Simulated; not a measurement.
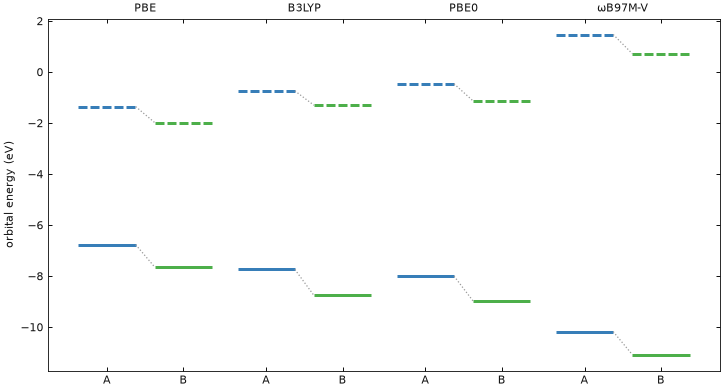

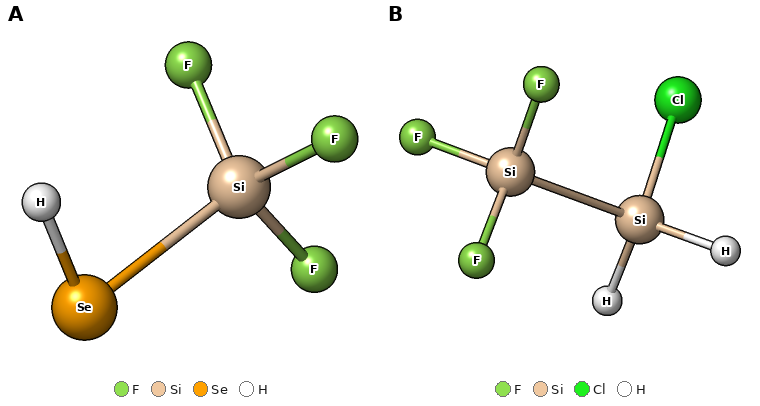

One change: A, SiHSeF₃ (SMILES F[Si](F)(F)[SeH]), becomes B, Si₂H₂ClF₃ (SMILES F[Si](F)(F)[SiH2]Cl). SeH on Si is replaced by SiH₂Cl (bound through Si). HOMO (solid) and LUMO (dashed) computed in def2-TZVPP at PBE0-D4/def2-TZVP geometries, both minima by their frequencies, gas phase. Empty levels above zero depend strongly on the basis.

What does the change do to HOMO and LUMO?

Answer. PBE: the HOMO falls by 0.88 eV, the LUMO falls by 0.63 eV, and the separation goes from 5.41 to 5.66 eV. B3LYP: the HOMO falls by 1.02 eV, the LUMO falls by 0.56 eV, and the separation goes from 7.00 to 7.46 eV. PBE0: the HOMO falls by 0.98 eV, the LUMO falls by 0.67 eV, and the separation goes from 7.54 to 7.85 eV. ωB97M-V: the HOMO falls by 0.90 eV, the LUMO falls by 0.75 eV, and the separation goes from 11.65 to 11.80 eV.

Do the functionals agree on the effect?

Answer. They agree on the direction for both levels; the HOMO shift lies between −1.02 and −0.88 eV and the LUMO shift between −0.75 and −0.56 eV, while the separations themselves differ by up to 6.2 eV between functionals.
